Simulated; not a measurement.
# Simulated STM of Ag(211)

What would an STM show on Ag(211) at several biases?

Program: an electronic-structure code. Level of theory: plane-wave DFT, PBE-D3(BJ), built-in PAW, in the first sound run; inputs show where later runs differ. Results are calculated unless marked as measured.

## 1. Starting point

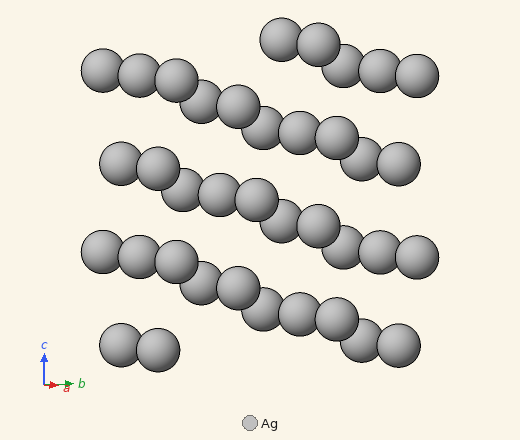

The starting structure, seen from the side, with the c axis up (silver light grey). 2×1×1 cells are drawn. Some periodic images of atoms are drawn too.

The cell holds 11 atoms: 11 Ag. Cell: a = 2.892 Å, b = 7.084 Å, c = 25.349 Å, α = 90.0°, β = 90.0°, γ = 90.0°. Vacuum lies along c.

## 2. Relaxing the slab

The structure is relaxed first, because levels and dipoles at a surface follow the positions of the outer atoms.

input.yaml

```yaml
crystal:
  lattice:
    - [2.89206674, 0.0, 0.0]
    - [0.0, 7.0840878, 0.0]
    - [0.0, 0.0, 25.34867754]
  atoms:
    - { symbol: Ag, position: [0.5, 0.0, 0.3353232131] }
    - { symbol: Ag, position: [0.0, 0.66666667, 0.3682585705] }
    - { symbol: Ag, position: [0.5, 0.33333333, 0.4011939278] }
    - { symbol: Ag, position: [0.0, 0.0, 0.4341292852] }
    - { symbol: Ag, position: [0.5, 0.66666667, 0.4670646426] }
    - { symbol: Ag, position: [0.0, 0.33333333, 0.5] }
    - { symbol: Ag, position: [0.5, 0.0, 0.5329353574] }
    - { symbol: Ag, position: [0.0, 0.66666667, 0.5658707148] }
    - { symbol: Ag, position: [0.5, 0.33333333, 0.5988060722] }
    - { symbol: Ag, position: [0.0, 0.0, 0.6317414295] }
    - { symbol: Ag, position: [0.5, 0.66666667, 0.6646767869] }
kpoints:
  mp_grid: { grid: [10, 4, 1] }
hamiltonian:
  xc: pbe
  dispersion: d3bj
scf:
  occupations: { method: fermi_dirac, width: 0.1 }
  convergence: { dr2_threshold: 1.0e-08 }
efield:
  axis: 3
  dipole_correction: true
  ramp_position: 0.97
  ramp_width: 0.06
relax:
  f_tol: 0.015
  max_steps: 90
  constraints: [{ sites: [0, 1, 2] }]
output:
  write_potential: true
  write_density: true
  volumetric_format: npy
```

On the command line:

```
$ dft run input.yaml --threads 4 --pin off --max-ram 6144MiB --backend cpu --events-out ev --progress --plain --runs-dir out
```

Numbers of over 12 decimals in the logs are rounded to 6 here.

The log of the run:

```text
Engine: dft, x86_64-unknown-linux-gnu
Pseudopotentials: kind: paw
Pseudopotential: Ag, paw, valence charge 19, recommended cutoff 420 eV (normal), Ag.paw
Functional definition: PBE
  parameter kappa = 0.804
  parameter beta = 0.066725
  exchange = pbe_x(kappa = kappa, mu = beta*pi^2/3)
  correlation = pbe_c(beta = beta)
Crystal: 11 atoms, lattice volume = 519.335 Å³
Basis set: ecut = 420 eV, 10131 PW (Γ), exchange–correlation on 40×96×360 points (8 copies of the dense FFT grid, shifted against one another)
Bands: 126, of which v1, the nominal top of the filled ones, is band 105 counted from 1 (104 counted from 0)
Symmetry: 2 space group operations
k-points: 18 of 40 (time reversal used)
Non-local potential: Ag, projectors of the file, l = 0: 3, l = 1: 2, l = 2: 2, l = 3: 1
PAW form: soft (Blöchl's): semilocal exchange-correlation on the pseudo side does not see the compensation charge
PAW one-centre angular grid: Ag, 590 points (default); XC on 64 Gauss nodes
Initial density: superposition of atomic densities (neutral atoms: chi_scale 0, normalization atom), corrected by the library's trained network
Initial wavefunctions: pseudopotential atomic-orbital guess
Functional: x = pbe(κ = 0.804, μ = 0.219515), c = pbe(β = 0.066725)
SCF iter   1: F=—  HF=-83498.659578 eV  |F-HF|=—  |Δ(HF+E_count)|=         —  Δρ=1.02e-3  dr2=7.77e-3  ethr=1.77e-3  p=-0.000 e·Å  D=-5.00e-11 V/Å  ΔV_dip=0.00 eV  dr2_dipole=4.54e-8  V_vac-E_F(+/−)=4.16/4.16 eV  ⟨swp⟩=7.2  Hψ=9184  notcnv=0  defer=85
efield: sawtooth ramp at fractional position 0.9700 (set: `efield.ramp_position`, or a place that a band, a saddle search or an elastic batch's reference lends), width 0.0600; the density the first Hamiltonian is built on has a dipole p = -0.000 e·Å; the dipole correction subtracts the counter field D = -5.00e-11 V/Å, which shifts the + side's vacuum level by +0.00 eV against the − side's; the planar-averaged density in the ramp window peaks in size at 1.6e-6 e/Å³
preconditioner: auto → LDOS  [metal: Δε(μ)=0.100 eV  Ē_g=9.017 eV  σ=0.100 eV  W_gap=0.24  n_scr=92 (ndim 8)  ℏωp=17.9 eV  f_vac=0.590  D(μ)=2.32/eV (n_scr^D=8)  β→1.0]
SCF iter   2: F=—  HF=-83498.673989 eV  |F-HF|=—  |Δ(HF+E_count)|=   1.44e-2  Δρ=1.06e-3  dr2=6.45e-3  ethr=3.72e-6  p=-0.000 e·Å  D=-2.62e-7 V/Å  ΔV_dip=0.00 eV  dr2_dipole=1.31e-7  V_vac-E_F(+/−)=4.23/4.23 eV  ⟨swp⟩=3.1  Hψ=5539  notcnv=0  defer=156
SCF iter   3: F=—  HF=-83498.672233 eV  |F-HF|=—  |Δ(HF+E_count)|=   1.76e-3  Δρ=2.94e-4  dr2=3.33e-4  ethr=3.09e-6  p=-0.000 e·Å  D=-3.40e-7 V/Å  ΔV_dip=0.00 eV  dr2_dipole=4.83e-9  V_vac-E_F(+/−)=4.23/4.23 eV  ⟨swp⟩=2.2  Hψ=3717  notcnv=0  defer=156
SCF iter   4: F=—  HF=-83498.672225 eV  |F-HF|=—  |Δ(HF+E_count)|=   8.44e-6  Δρ=5.52e-5  dr2=1.44e-5  ethr=1.60e-7  p=-0.000 e·Å  D=-1.03e-6 V/Å  ΔV_dip=0.00 eV  dr2_dipole=2.00e-10  V_vac-E_F(+/−)=4.23/4.23 eV  ⟨swp⟩=2.6  Hψ=3876  notcnv=0  defer=156
SCF iter   5: F=—  HF=-83498.672141 eV  |F-HF|=—  |Δ(HF+E_count)|=   8.39e-5  Δρ=1.97e-5  dr2=1.79e-6  ethr=6.88e-9  p=-0.000 e·Å  D=-4.29e-7 V/Å  ΔV_dip=0.00 eV  dr2_dipole=4.14e-11  V_vac-E_F(+/−)=4.24/4.24 eV  ⟨swp⟩=3.8  Hψ=4982  notcnv=0  defer=156
SCF iter   6: F=—  HF=-83498.672142 eV  |F-HF|=—  |Δ(HF+E_count)|=   1.39e-6  Δρ=6.59e-6  dr2=2.31e-7  ethr=8.56e-10  p=0.000 e·Å  D=1.58e-8 V/Å  ΔV_dip=-0.00 eV  dr2_dipole=6.76e-12  V_vac-E_F(+/−)=4.24/4.24 eV  ⟨swp⟩=2.0  Hψ=3187  notcnv=0  defer=156
SCF iter   7: F=—  HF=-83498.672142 eV  |F-HF|=—  |Δ(HF+E_count)|=   9.22e-8  Δρ=2.46e-6  dr2=2.88e-8  ethr=1.11e-10  p=-0.000 e·Å  D=-5.86e-10 V/Å  ΔV_dip=0.00 eV  dr2_dipole=5.01e-15  V_vac-E_F(+/−)=4.24/4.24 eV  ⟨swp⟩=2.1  Hψ=3176  notcnv=0  defer=156
SCF iter   8: F=-83498.672142 eV  HF=-83498.672142 eV  |F-HF|=3.90e-9  |Δ(HF+E_count)|=   3.95e-8  Δρ=5.10e-7  dr2=1.31e-9  ethr=4.78e-12  p=-0.000 e·Å  D=-3.08e-9 V/Å  ΔV_dip=0.00 eV  dr2_dipole=1.32e-15  V_vac-E_F(+/−)=4.24/4.24 eV  ⟨swp⟩=8.7  Hψ=13392  notcnv=0
SCF 1 converged in 8 iterations: F = -83498.672142 eV  dr2 = 1.31e-9
  greatest PAW one-centre occupation: 1.000 electrons in one spin orbital (limit 2), on the Ag atom at site 6 (counted from 0), in its partial waves of l = 0
relax step   1: F+E_penalty+E_count = -83498.67214222 eV  Δ(F+E_penalty+E_count) = +0.000e0 eV  max|allowed force component| = 2.515e-1 eV/Å  Δτ_max = 0.0000 Å  (8 SCF iters, accepted)
Initial density: handed on by an earlier stage of this run
Initial wavefunctions: those handed on with the density
iter 1 solved again at ethr=2.09e-5 eV; its pass at ethr=3.10e-3 eV (dr2=4.37e-2 eV) is discarded
SCF iter   1: F=—  HF=-83498.705399 eV  |F-HF|=—  |Δ(HF+E_count)|=         —  Δρ=2.69e-3  dr2=3.88e-2  ethr=2.09e-5  p=-0.000 e·Å  D=-4.15e-8 V/Å  ΔV_dip=0.00 eV  dr2_dipole=8.81e-7  V_vac-E_F(+/−)=4.23/4.23 eV  ⟨swp⟩=2.0  Hψ=8410  notcnv=0  defer=182
efield: sawtooth ramp at fractional position 0.9700 (set: `efield.ramp_position`, or a place that a band, a saddle search or an elastic batch's reference lends), width 0.0600; the density the first Hamiltonian is built on has a dipole p = -0.000 e·Å; the dipole correction subtracts the counter field D = -4.15e-8 V/Å, which shifts the + side's vacuum level by +0.00 eV against the − side's; the planar-averaged density in the ramp window peaks in size at 2.8e-7 e/Å³
preconditioner: auto → LDOS  [metal: Δε(μ)=0.098 eV  Ē_g=9.057 eV  σ=0.100 eV  W_gap=0.23  n_scr=92 (ndim 8)  ℏωp=17.9 eV  f_vac=0.593  D(μ)=2.28/eV (n_scr^D=8)  β→1.0]
SCF iter   2: F=—  HF=-83498.706723 eV  |F-HF|=—  |Δ(HF+E_count)|=   1.32e-3  Δρ=2.84e-3  dr2=4.60e-2  ethr=1.86e-5  p=-0.011 e·Å  D=-3.88e-3 V/Å  ΔV_dip=0.10 eV  dr2_dipole=1.67e-3  V_vac-E_F(+/−)=4.34/4.24 eV  ⟨swp⟩=2.0  Hψ=4063  notcnv=0  defer=182
SCF iter   3: F=—  HF=-83498.693412 eV  |F-HF|=—  |Δ(HF+E_count)|=   1.33e-2  Δρ=5.88e-4  dr2=1.65e-3  ethr=1.86e-5  p=-0.002 e·Å  D=-7.13e-4 V/Å  ΔV_dip=0.02 eV  dr2_dipole=3.94e-5  V_vac-E_F(+/−)=4.26/4.24 eV  ⟨swp⟩=2.0  Hψ=3874  notcnv=0  defer=182
SCF iter   4: F=—  HF=-83498.693101 eV  |F-HF|=—  |Δ(HF+E_count)|=   3.10e-4  Δρ=2.06e-4  dr2=1.90e-4  ethr=7.91e-7  p=-0.003 e·Å  D=-9.89e-4 V/Å  ΔV_dip=0.03 eV  dr2_dipole=4.51e-6  V_vac-E_F(+/−)=4.27/4.24 eV  ⟨swp⟩=2.0  Hψ=3804  notcnv=0  defer=182
SCF iter   5: F=—  HF=-83498.693090 eV  |F-HF|=—  |Δ(HF+E_count)|=   1.16e-5  Δρ=4.60e-5  dr2=1.12e-5  ethr=9.07e-8  p=-0.003 e·Å  D=-1.01e-3 V/Å  ΔV_dip=0.03 eV  dr2_dipole=5.12e-9  V_vac-E_F(+/−)=4.27/4.24 eV  ⟨swp⟩=2.0  Hψ=3795  notcnv=0  defer=182
SCF iter   6: F=—  HF=-83498.693015 eV  |F-HF|=—  |Δ(HF+E_count)|=   7.46e-5  Δρ=1.54e-5  dr2=1.20e-6  ethr=5.34e-9  p=-0.003 e·Å  D=-9.95e-4 V/Å  ΔV_dip=0.03 eV  dr2_dipole=9.82e-9  V_vac-E_F(+/−)=4.27/4.24 eV  ⟨swp⟩=2.0  Hψ=3427  notcnv=0  defer=184
SCF iter   7: F=—  HF=-83498.693016 eV  |F-HF|=—  |Δ(HF+E_count)|=   4.18e-7  Δρ=3.41e-6  dr2=6.13e-8  ethr=5.74e-10  p=-0.003 e·Å  D=-1.00e-3 V/Å  ΔV_dip=0.03 eV  dr2_dipole=2.22e-9  V_vac-E_F(+/−)=4.27/4.24 eV  ⟨swp⟩=2.0  Hψ=3813  notcnv=0  defer=184
SCF iter   8: F=—  HF=-83498.693016 eV  |F-HF|=—  |Δ(HF+E_count)|=   1.03e-7  Δρ=1.41e-6  dr2=1.20e-8  ethr=4.78e-12  p=-0.003 e·Å  D=-1.00e-3 V/Å  ΔV_dip=0.03 eV  dr2_dipole=1.04e-10  V_vac-E_F(+/−)=4.27/4.24 eV  ⟨swp⟩=9.1  Hψ=14381  notcnv=0
SCF iter   9: F=-83498.693016 eV  HF=-83498.693016 eV  |F-HF|=1.70e-9  |Δ(HF+E_count)|=   1.20e-8  Δρ=3.96e-7  dr2=8.28e-10  ethr=4.78e-12  p=-0.003 e·Å  D=-1.00e-3 V/Å  ΔV_dip=0.03 eV  dr2_dipole=1.76e-11  V_vac-E_F(+/−)=4.27/4.24 eV  ⟨swp⟩=8.1  Hψ=13195  notcnv=0
SCF 2 converged in 9 iterations: F = -83498.693016 eV  dr2 = 8.28e-10
  greatest PAW one-centre occupation: 1.000 electrons in one spin orbital (limit 2), on the Ag atom at site 4 (counted from 0), in its partial waves of l = 0
relax step   2: F+E_penalty+E_count = -83498.69301563 eV  Δ(F+E_penalty+E_count) = -2.087e-2 eV  max|allowed force component| = 1.277e-1 eV/Å  Δτ_max = 0.1539 Å  (9 SCF iters, accepted)
SCF iter   1: F=—  HF=-83498.697490 eV  |F-HF|=—  |Δ(HF+E_count)|=         —  Δρ=7.36e-4  dr2=2.78e-3  ethr=1.43e-5  p=-0.003 e·Å  D=-1.00e-3 V/Å  ΔV_dip=0.03 eV  dr2_dipole=3.98e-5  V_vac-E_F(+/−)=4.27/4.24 eV  ⟨swp⟩=3.1  Hψ=5133  notcnv=0  defer=187
efield: sawtooth ramp at fractional position 0.9700 (set: `efield.ramp_position`, or a place that a band, a saddle search or an elastic batch's reference lends), width 0.0600; the density the first Hamiltonian is built on has a dipole p = -0.003 e·Å; the dipole correction subtracts the counter field D = -1.00e-3 V/Å, which shifts the + side's vacuum level by +0.03 eV against the − side's; the planar-averaged density in the ramp window peaks in size at 2.8e-7 e/Å³
preconditioner: auto → LDOS  [metal: Δε(μ)=0.099 eV  Ē_g=9.059 eV  σ=0.100 eV  W_gap=0.24  n_scr=92 (ndim 8)  ℏωp=17.9 eV  f_vac=0.592  D(μ)=2.31/eV (n_scr^D=8)  β→1.0]
SCF iter   2: F=—  HF=-83498.697627 eV  |F-HF|=—  |Δ(HF+E_count)|=   1.37e-4  Δρ=7.03e-4  dr2=4.63e-3  ethr=1.33e-6  p=-0.000 e·Å  D=-1.54e-5 V/Å  ΔV_dip=0.00 eV  dr2_dipole=9.52e-4  V_vac-E_F(+/−)=4.24/4.24 eV  ⟨swp⟩=2.3  Hψ=4444  notcnv=0  defer=187
SCF iter   3: F=—  HF=-83498.696724 eV  |F-HF|=—  |Δ(HF+E_count)|=   9.03e-4  Δρ=1.81e-4  dr2=1.94e-4  ethr=1.33e-6  p=-0.003 e·Å  D=-1.11e-3 V/Å  ΔV_dip=0.03 eV  dr2_dipole=1.67e-5  V_vac-E_F(+/−)=4.27/4.24 eV  ⟨swp⟩=2.0  Hψ=3878  notcnv=0  defer=187
SCF iter   4: F=—  HF=-83498.696707 eV  |F-HF|=—  |Δ(HF+E_count)|=   1.68e-5  Δρ=1.61e-4  dr2=1.26e-4  ethr=9.30e-8  p=-0.003 e·Å  D=-9.62e-4 V/Å  ΔV_dip=0.02 eV  dr2_dipole=1.29e-6  V_vac-E_F(+/−)=4.26/4.24 eV  ⟨swp⟩=2.6  Hψ=3952  notcnv=0  defer=187
SCF iter   5: F=—  HF=-83498.696636 eV  |F-HF|=—  |Δ(HF+E_count)|=   7.11e-5  Δρ=5.81e-5  dr2=1.85e-5  ethr=6.04e-8  p=-0.003 e·Å  D=-9.92e-4 V/Å  ΔV_dip=0.03 eV  dr2_dipole=1.93e-7  V_vac-E_F(+/−)=4.26/4.24 eV  ⟨swp⟩=2.0  Hψ=3683  notcnv=0  defer=187
SCF iter   6: F=—  HF=-83498.696670 eV  |F-HF|=—  |Δ(HF+E_count)|=   3.42e-5  Δρ=1.81e-5  dr2=1.48e-6  ethr=8.83e-9  p=-0.003 e·Å  D=-1.01e-3 V/Å  ΔV_dip=0.03 eV  dr2_dipole=1.88e-10  V_vac-E_F(+/−)=4.26/4.24 eV  ⟨swp⟩=2.0  Hψ=3795  notcnv=0  defer=187
SCF iter   7: F=—  HF=-83498.696641 eV  |F-HF|=—  |Δ(HF+E_count)|=   2.94e-5  Δρ=3.85e-6  dr2=7.71e-8  ethr=7.07e-10  p=-0.003 e·Å  D=-1.02e-3 V/Å  ΔV_dip=0.03 eV  dr2_dipole=2.10e-12  V_vac-E_F(+/−)=4.26/4.24 eV  ⟨swp⟩=2.0  Hψ=3866  notcnv=0  defer=187
SCF iter   8: F=-83498.696641 eV  HF=-83498.696641 eV  |F-HF|=7.86e-10  |Δ(HF+E_count)|=   1.66e-8  Δρ=7.31e-7  dr2=2.46e-9  ethr=4.78e-12  p=-0.003 e·Å  D=-1.02e-3 V/Å  ΔV_dip=0.03 eV  dr2_dipole=2.02e-11  V_vac-E_F(+/−)=4.26/4.24 eV  ⟨swp⟩=7.0  Hψ=15169  notcnv=0
SCF 3 converged in 8 iterations: F = -83498.696641 eV  dr2 = 2.46e-9
relax step   3: F+E_penalty+E_count = -83498.69664056 eV  Δ(F+E_penalty+E_count) = -3.625e-3 eV  max|allowed force component| = 7.667e-3 eV/Å  Δτ_max = 0.0391 Å  (8 SCF iters, accepted)
NSCF: frozen V_eff on 18 k-points
the band table was solved once a step of the walk had ended and its energy, with any forces and stress, was formed, with the checks that follow a solve (11757 applications of the Hamiltonian). They found nothing against the state; the energy, forces and stress were not computed again (output.eigenvalues in the input reference)
SCF converged after 8 iterations
Free energy (F): -83498.696641 eV
Harris-Foulkes:  -83498.696641 eV  (|F-HF|=7.86e-10)
Internal energy: -83498.614408 eV  (E = F + TS)
E sigma→0 (E₀):  -83498.655524 eV
Entropy (-TS):   -0.082233 eV (-7.476 meV/atom)
Fermi energy:    3.588013 eV
Dipole field:    D = -0.001015 V/Å  (p = -0.002914 e·Å, saw-weighted, corrected)
Work function:   Φ+ = 4.2637 eV   Φ− = 4.2379 eV
Levels:          The Fermi level and band energies are counted from a zero that moves with the ramp; work functions are not
--- Per-component energies (eV) ---
  E_band       = -5433.280974
  E_kinetic    = 5801.546651
  E_local      = -358968.675627  (includes V_loc(G=0)·N_el)
  E_nonlocal   = 882.214660
  E_hartree    = 176981.687306
  E_xc         = -2030.485150
  E_vxc        = -2579.374949  (∫ρ·V_xc dr)
  E_paw        = -42925.282339  (= ΣΔE_a)
  E_vpaw       = -4532.371753  (= ΣTr[D̂ρ^β])
  E_aug_tail   = 0.003552  (compensation charges beyond the density's cutoff)
  E_efield     = 0.000001  (sawtooth field / dipole correction)
  E_vefield    = -0.004089  (∫n·V_field dr)
  E_ewald      = 136765.192207
  E_disp       = -4.815669  (pairwise vdW)
  E_smearing   = -0.082233  (= −TS)
  E_closure    = 0.000000  (closes the sum)
  Σ components = -83498.696641   (vs F -83498.696641, Δ=0.00e0)
--- Forces (eV/Å), atoms counted from 1 ---
  atom   1  Ag     0.00000000    -0.00075917     0.20397760
  atom   2  Ag     0.00000000    -0.04431582    -0.01582887
  atom   3  Ag     0.00000000     0.05818725    -0.19003637
  atom   4  Ag     0.00000000     0.00332264     0.00363757
  atom   5  Ag     0.00000000    -0.00272359     0.00447428
  atom   6  Ag     0.00000000    -0.00308257     0.00398787
  atom   7  Ag     0.00000000    -0.00361082     0.00040106
  atom   8  Ag     0.00000000    -0.00437701    -0.00658559
  atom   9  Ag     0.00000000     0.00182218    -0.00766670
  atom  10  Ag     0.00000000    -0.00340057    -0.00015663
  atom  11  Ag     0.00000000    -0.00106812     0.00378786
  max |Σ_I F_I| component: 7.91e-6 eV/Å
--- Band table (eV; the first three rows and the last of 18) ---
  k-point 0: bands = [... 101 lower, 0.7861, 0.9405, 1.2321, 2.1377, 2.2540, 2.8032, 3.9492, 4.0383, ... 17 higher]
  k-point 1: bands = [... 101 lower, 0.7014, 0.7439, 1.0665, 2.2192, 2.7035, 2.9335, 4.1448, 4.3586, ... 17 higher]
  k-point 2: bands = [... 101 lower, 0.6492, 0.6955, 1.0009, 1.6243, 3.1398, 3.4926, 3.8888, 4.4372, ... 17 higher]
  k-point 17: bands = [... 101 lower, 3.6891, 3.8138, 4.1300, 4.1531, 4.6653, 5.1186, 5.8567, 6.5032, ... 17 higher]
--- Relaxed structure (3 steps of the walk, 3 accepted, 0 SCFs on fresh bases) ---
  F+E_penalty+E_count = -83498.69664056 eV   max|allowed force component| = 7.667e-3 eV/Å
  atoms:
    - { symbol: Ag, position: [0.5, 0.0, 0.335323] }
    - { symbol: Ag, position: [0.0, 0.66666667, 0.3682585705] }
    - { symbol: Ag, position: [0.5, 0.333333, 0.401194] }
    - { symbol: Ag, position: [0.0, 0.00106301, 0.433381] }
    - { symbol: Ag, position: [0.5, 0.663797, 0.466841] }
    - { symbol: Ag, position: [0.0, 0.328597, 0.500256] }
    - { symbol: Ag, position: [0.5, -0.00503387, 0.531394] }
    - { symbol: Ag, position: [0.0, 0.657061, 0.564092] }
    - { symbol: Ag, position: [0.5, 0.324211, 0.600448] }
    - { symbol: Ag, position: [0.0, -0.00568721, 0.630219] }
    - { symbol: Ag, position: [0.5, 0.662248, 0.660227] }
```

It took 77 s on 4 threads of Intel Xeon Platinum 8488C (Sapphire Rapids), shared host; peak memory 1.9 GiB; 5.1 min of CPU time.

Step by step:

```tsv
step	energy less that of the first step (eV)	largest force component (eV/Å)
1	0.0000	0.2515
2	-0.0209	0.1277
3	-0.0245	0.0077
```

The run keeps the 2 symmetry operations that it works with, so distortions that break them were not tested.

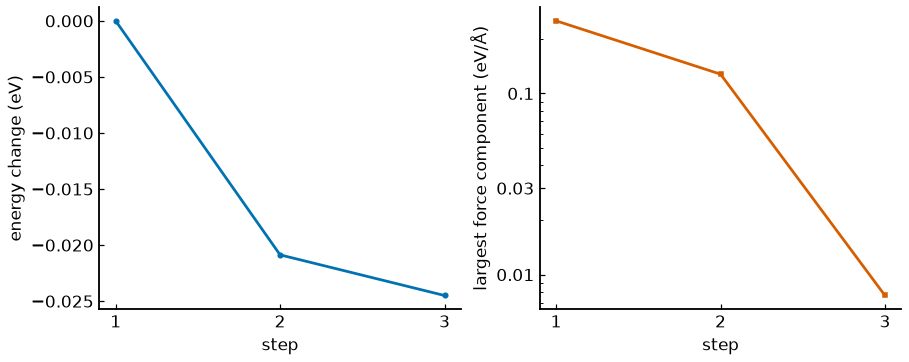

Energy and largest force along the relaxation.

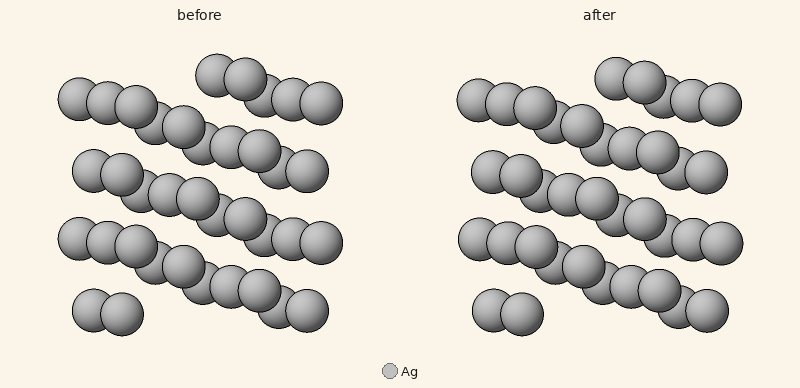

The structure before and after the relaxation, drawn at the same scale.

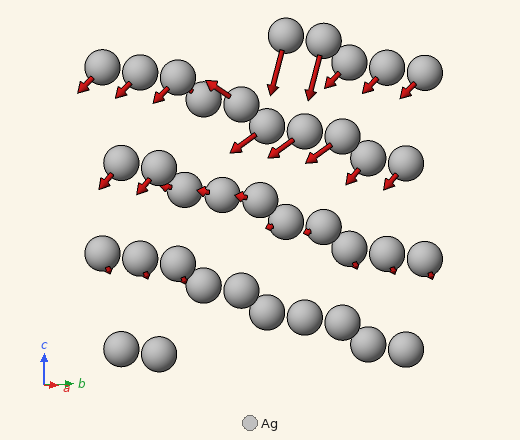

Displacements in the relaxation, exaggerated; the longest in the cell stands for 0.12 Å. 2×1×1 cells are drawn. Some periodic images of atoms are drawn too.

The atoms that moved most (Å):

```tsv
atom	dx	dy	dz	length
Ag11	0.000	-0.031	-0.113	0.117
Ag8	0.000	-0.068	-0.045	0.082
Ag9	0.000	-0.065	0.042	0.077
Ag10	0.000	-0.040	-0.039	0.056
Ag7	0.000	-0.036	-0.039	0.053
Ag6	0.000	-0.034	0.006	0.034
Ag5	0.000	-0.020	-0.006	0.021
Ag4	0.000	0.008	-0.019	0.020
```

The relaxed structure:

```cif
data_structure
_symmetry_space_group_name_H-M 'P 1'
_symmetry_Int_Tables_number 1
_cell_length_a 2.8921
_cell_length_b 7.0841
_cell_length_c 25.3487
_cell_angle_alpha 90.000
_cell_angle_beta 90.000
_cell_angle_gamma 90.000
_cell_volume 519.33
loop_
_atom_site_label
_atom_site_type_symbol
_atom_site_fract_x
_atom_site_fract_y
_atom_site_fract_z
_atom_site_occupancy
Ag1 Ag 0.50000 0.00000 0.33532 1
Ag2 Ag 0.00000 0.66667 0.36826 1
Ag3 Ag 0.50000 0.33333 0.40119 1
Ag4 Ag 0.00000 0.00106 0.43338 1
Ag5 Ag 0.50000 0.66380 0.46684 1
Ag6 Ag 0.00000 0.32860 0.50026 1
Ag7 Ag 0.50000 0.99497 0.53139 1
Ag8 Ag 0.00000 0.65706 0.56409 1
Ag9 Ag 0.50000 0.32421 0.60045 1
Ag10 Ag 0.00000 0.99431 0.63022 1
Ag11 Ag 0.50000 0.66225 0.66023 1
```

Numbers from this step:

| Item | Value |
| --- | --- |
| energy at zero smearing | -83498.6555 eV |
| work function, upper face | 4.264 eV |
| work function, lower face | 4.238 eV |
| dipole along the normal | -0.002914 e·Å |
| step between the vacuum levels | 0.02574 eV |

The relaxation took 3 steps and lowered the energy by 0.024 eV; the largest force on the free atoms ends at 0.0077 eV/Å.

The work function of the upper face is 4.26 eV.

(Continued in part 2 of 3.)

[Logs are printed without paths, hosts, clocks, repeated set-up lines and the standing remarks that a program may print on its own settings, such as how far it seeks lower states.]

[Hosts, paths, dates, database ids (printed as entryN), source tags and the programs' standing remarks are cut or masked in the printed files.]
